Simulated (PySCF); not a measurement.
Input

```
{"job": {"kind": "nmr", "xc": "PBE0", "basis": "pcSseg-1", "pop": false}, "charge": 0, "multiplicity": 1}
F      1.175100    -1.328200     1.003000
C      0.751200    -0.752500    -0.160100
C      0.620500     0.813600    -0.020600
Si    -1.132900     1.110200     0.734200
O     -1.927700    -0.284800     0.139600
Si    -1.092200    -1.339500    -0.696300
H      1.464700    -1.193700    -0.923400
H      1.358500     1.164800     0.655600
H      0.918600     1.119200    -1.019900
H     -0.975300     0.958200     2.205100
H     -1.920300     2.093600     0.089100
H     -1.222000    -0.996800    -2.177800
H     -1.469600    -2.680900    -0.345400
```

Command:

```sh
OMP_NUM_THREADS=1 python probes_run.py task.json out
```

Geometry: GFN2-xTB, MD frame at 250 fs, 400 K.

Method: PBE0/pcSseg-1, SCF density, gas phase, non-relativistic in PySCF 2.14.0.

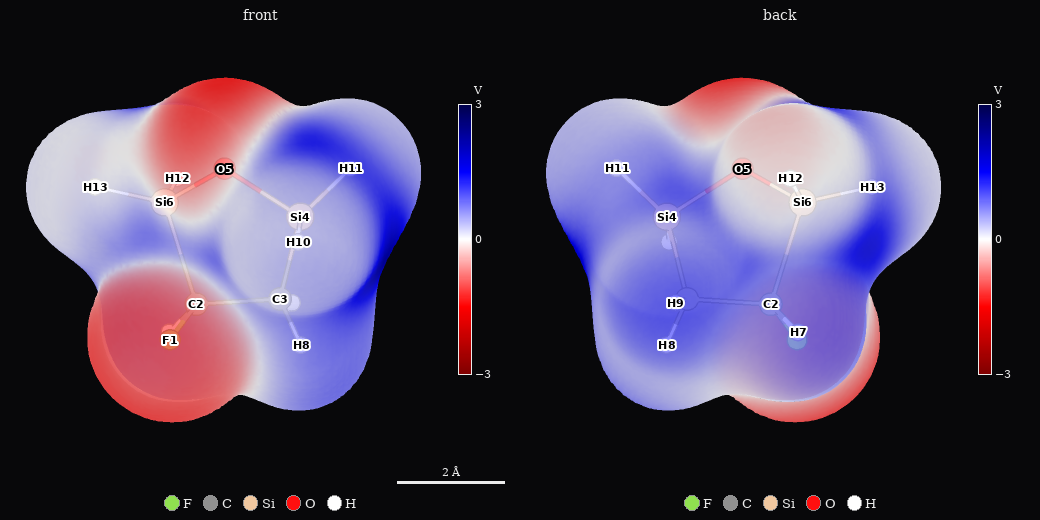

C$_{2}$H$_{7}$FOSi$_{2}$. The electrostatic potential painted on the density surface at 0.002 e/bohr³, seen from the front and from behind; red is negative and blue positive.

Describe the electrostatic potential map.

The most negative region (about −1.3 V) lies over O5, the most positive (about +2.2 V) over Si4. O5 is a likely acceptor of a hydrogen bond.

The PBE0/pcSseg-1 NMR shielding run behind this (13 atoms in its input) took 16 s of wall time on one thread of Arm Neoverse V2, with a peak memory of 0.71 GiB. The host was shared with other jobs, which can slow a run.
